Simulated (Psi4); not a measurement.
**C4H6O2 (methyl acrylate) at HF/6-31G(d) (spherical functions)**

Aim: the vertical ionisation energy of C4H6O2 (methyl acrylate) at HF/6-31G* (spherical functions), from 2 runs. 

The calculation is run with Psi4 1.11.

## Step 1: The molecule

C4H6O2: 12 atoms, total charge 0, spin state singlet. As SMILES, `C=CC(=O)OC`. The shape is that of a PBE0-D4/def2-TZVP optimisation.

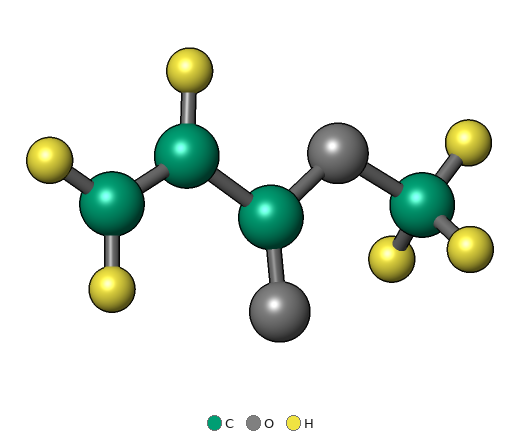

Viewed from a chosen angle; carbon teal, oxygen grey, hydrogen yellow.

## Step 2: Energy and gradient at HF/6-31G(d) (spherical functions)

Contents of input.in:

```
memory 1600 MB

molecule {
  0 1
  C     -2.188400     1.173500     0.033200
  C     -0.898000     1.068600     0.317400
  C     -0.132300    -0.126500    -0.095900
  O     -0.573100    -1.071600    -0.696400
  O      1.147600    -0.025700     0.290700
  C      1.973000    -1.129800    -0.060300
  H     -2.692500     0.379400    -0.506600
  H     -2.765600     2.041400     0.327700
  H     -0.356100     1.838200     0.854600
  H      1.998300    -1.261200    -1.143100
  H      2.964900    -0.893300     0.318300
  H      1.599100    -2.048400     0.394500
  symmetry c1
}

set globals {
  puream true
  e_convergence 1e-09
  d_convergence 1e-08
  scf_type pk
}

energy_value, wavefunction = gradient('scf/6-31G*', return_wfn=True)
oeprop(wavefunction, 'WIBERG_LOWDIN_INDICES', 'QUADRUPOLE', 'DIPOLE', title='SCF')
```

Started as:

```sh
$ psi4 input.in input.out -n 1
```

input.out:

```text
Psi4 1.11 release

gradient() will perform analytic gradient computation.

   => Loading Basis Set <=

    Name: 6-31G*
    Role: ORBITAL
    Keyword: BASIS

         ---------------------------------------------------------
                                   SCF
                              RHF Reference
                        1 Threads,   1525 MiB Core
         ---------------------------------------------------------

  ==> Geometry <==

    Molecular point group: c1
    Full point group: C1

    Geometry (in Angstrom), charge = 0, multiplicity = 1:

[... 85 lines left out ...]
                        Total Energy        Delta E     RMS |[F,P]|
[... 4 lines left out ...]
   @RHF iter   3:  -304.67535658863392   -3.98320e-02   6.67975e-04 ADIIS/DIIS
[... 3 lines left out ...]
   @RHF iter   7:  -304.67802423555105   -9.05718e-06   9.66497e-06 DIIS
[... 3 lines left out ...]
   @RHF iter  11:  -304.67802564889962   -1.33542e-09   9.79975e-08 DIIS
[... 3 lines left out ...]
  Energy and wave function converged.
[... 34 lines left out ...]
    One-Electron Energy =                -868.9898002833291457
[... 17 lines left out ...]
 Dipole Y            :          0.0939334            0.4183176            0.5122510
[... 71 lines left out ...]
 Dipole Z            :         -0.1671925            0.4841016            0.3169090
[... 23 lines left out ...]
                 6                   7                   8                   9                  10

    1     0.00197089165846     0.92408276584145     0.93331290412750     0.03507099906854     0.00044130920934
    2     0.01270496139466     0.03615092614480     0.03896484959851     0.90124748140382     0.00042344165928
    3     0.06169981659923     0.00596799111098     0.01018989215365     0.03192603404898     0.00625246408392
[... 8 lines of this table left out ...]
   12     0.95081592160909     0.00000286794280     0.00000330652055     0.00005855787264     0.00731371405837

                11                  12

    1     0.00012124017759     0.00044346451983
    2     0.00037051427818     0.00042033095452
    3     0.00753102379522     0.00623420372633
[... 8 lines of this table left out ...]
   12     0.00827998541430     0.00000000000000

  Atomic Valences:

 #  #
 Irrep: 1
      1:    4.085286269900197
      2:    4.229372813385673
      3:    4.789588979563997
      4:    2.490325979214060
      5:    2.733552336087258
      6:    4.055116513282337
      7:    0.997356535872879
      8:    0.997396755299278
      9:    0.995654155314211
     10:    1.005207021121499
     11:    1.004950006554603
     12:    1.005182140030784

    Psi4 run time: 0:00:18.94
```

It took 22 s on 1 thread of Intel Xeon at 2.50GHz (Skylake/Cascade Lake), shared host; peak memory 0.35 GiB.

## Step 3: The doublet cation at the same level

Contents of job.py:

```python
import psi4

psi4.set_memory('1600 MB')
psi4.set_num_threads(1)
psi4.core.set_output_file('run.log', False)

molecule = psi4.geometry("""
1 2
C     -2.188400     1.173500     0.033200
C     -0.898000     1.068600     0.317400
C     -0.132300    -0.126500    -0.095900
O     -0.573100    -1.071600    -0.696400
O      1.147600    -0.025700     0.290700
C      1.973000    -1.129800    -0.060300
H     -2.692500     0.379400    -0.506600
H     -2.765600     2.041400     0.327700
H     -0.356100     1.838200     0.854600
H      1.998300    -1.261200    -1.143100
H      2.964900    -0.893300     0.318300
H      1.599100    -2.048400     0.394500
symmetry c1
no_reorient
no_com
""")

psi4.set_options({
    'basis': '6-31G*',
    'reference': 'uhf',
    'puream': True,
    'e_convergence': 1e-09,
    'd_convergence': 1e-08,
    'scf_type': 'pk',
    'maxiter': 200,
})

e_tot = psi4.gradient("hf")
print('gradient / Eh bohr^-1')
print(e_tot.np.round(6))
for k, v in sorted(psi4.core.scalar_variables().items()):
    print(f'{k:45s} {v:18.10f}')
```

Started as:

```sh
$ python job.py
```

run.log:

```text
gradient() will perform analytic gradient computation.

   => Loading Basis Set <=

    Name: 6-31G*
    Role: ORBITAL
    Keyword: BASIS

         ---------------------------------------------------------
                                   SCF
                              UHF Reference
                        1 Threads,   1525 MiB Core
         ---------------------------------------------------------

  ==> Geometry <==

    Molecular point group: c1
    Full point group: C1

    Geometry (in Angstrom), charge = 1, multiplicity = 2:

[... 87 lines left out ...]
   @UHF iter SAD:  -303.53801518103785   -3.03538e+02   0.00000e+00
[... 5 lines left out ...]
   @UHF iter   6:  -304.33364799671438   -4.63064e-03   2.39814e-04 DIIS/ADIIS
[... 5 lines left out ...]
   @UHF iter  12:  -304.33914298950134   -1.36176e-03   7.77717e-05 DIIS
[... 5 lines left out ...]
   @UHF iter  18:  -304.34020250594386   -3.29880e-06   4.43242e-06 DIIS
[... 5 lines left out ...]
   @UHF iter  24:  -304.34020416957298   -3.64196e-10   3.55102e-08 DIIS
[... 8 lines left out ...]
   @S^2 Expected:                7.500000000E-01
[... 54 lines left out ...]
    Nuclear Repulsion Energy =            228.7907970605748744
[... 28 lines left out ...]
 Dipole Z            :          3.8546939           -3.4653798            0.3893141
[... 25 lines left out ...]
  Nuclear repulsion =  228.790797060574874

  ==> Basis Set <==

  Basis Set: 6-31G*
    Blend: 6-31G*
    Number of shells: 48
    Number of basis functions: 96
    Number of Cartesian functions: 102
    Spherical Harmonics?: true
    Max angular momentum: 2

  ==> DirectJKGrad: Integral-Direct SCF Gradients <==

    Gradient:                    1
    J tasked:                  Yes
    K tasked:                  Yes
    wK tasked:                  No
    Integrals threads:           1
    Schwarz Cutoff:          1E-12

  -Total Gradient:
     Atom            X                  Y                   Z
    ------   -----------------  -----------------  -----------------
       1        0.092673918024    -0.006004989696     0.021179118028
       2       -0.084976604472     0.008919511979    -0.017667117894
       3       -0.059810467517     0.005459234622    -0.012863980478
[... 8 lines of this table left out ...]
      12       -0.002346709236    -0.008135819846     0.001442820820

	total time  =         13 seconds =       0.22 minutes
```

The script printed:

```text
gradient / Eh bohr^-1
[[ 9.2674e-02 -6.0050e-03  2.1179e-02]
 [-8.4977e-02  8.9200e-03 -1.7667e-02]
 [-5.9810e-02  5.4590e-03 -1.2864e-02]
 [ 1.9441e-02 -1.3814e-02 -2.0060e-03]
 [ 4.3948e-02 -3.8740e-03  9.5170e-03]
 [-1.6221e-02  1.5370e-02  3.6320e-03]
 [-1.5430e-03 -4.3930e-03 -2.6570e-03]
 [-2.3900e-03  4.6850e-03  1.7840e-03]
 [ 2.8320e-03  4.1250e-03  2.8560e-03]
 [ 6.7000e-05 -3.3440e-03 -7.8870e-03]
 [ 8.3240e-03  1.0080e-03  2.6700e-03]
 [-2.3470e-03 -8.1360e-03  1.4430e-03]]
CURRENT ENERGY                                   -304.3402041696
CURRENT REFERENCE ENERGY                         -304.3402041696
DD SOLVATION ENERGY                                 0.0000000000
HF KINETIC ENERGY                                 304.3071947828
HF POTENTIAL ENERGY                              -608.6473989524
HF TOTAL ENERGY                                  -304.3402041696
HF VIRIAL RATIO                                     2.0001084739
NUCLEAR REPULSION ENERGY                          228.7907970606
ONE-ELECTRON ENERGY                              -858.4224618492
PCM POLARIZATION ENERGY                             0.0000000000
PE ENERGY                                           0.0000000000
SCF ITERATION ENERGY                             -304.3402041696
SCF ITERATIONS                                     27.0000000000
SCF TOTAL ENERGY                                 -304.3402041696
TWO-ELECTRON ENERGY                               325.2914606190
```

Wall time 25 s (1 thread of Intel Xeon at 2.50GHz (Skylake/Cascade Lake), shared host); peak memory 0.35 GiB.

## Step 4: What came out

Level: HF/6-31G* (spherical functions).

| quantity | value |
| --- | --- |
| singlet C4H6O2: total energy | -304.67803 Eh |
| singlet C4H6O2: dipole moment | 1.62 D |
| singlet C4H6O2: HOMO energy | -10.64 eV |
| singlet C4H6O2: LUMO energy | 3.02 eV |
| singlet C4H6O2: HOMO–LUMO gap | 13.66 eV |
| singlet C4H6O2: largest force on an atom | 1.364 eV/Å |
| doublet cation: total energy | -304.34020 Eh |
| doublet cation: HOMO energy (highest over α and β) | -16.80 eV |
| doublet cation: LUMO energy (lowest over α and β) | -7.80 eV |
| doublet cation: ⟨S²⟩ | 0.884 |
| doublet cation: largest force on an atom | 4.898 eV/Å |
| vertical ionisation energy (to the doublet cation) | 9.193 eV |

In words: The vertical ionisation energy comes to 9.19 eV (887 kJ/mol). The largest force (singlet C4H6O2) is 1.36 eV/Å: the shape isn't a stationary point for this species at this level. The negative HOMO energy of the first species, 10.64 eV, lies 1.45 eV above that difference. ⟨S²⟩ (doublet cation) is 0.88 where a pure doublet has 0.75: the reference is spin-contaminated.
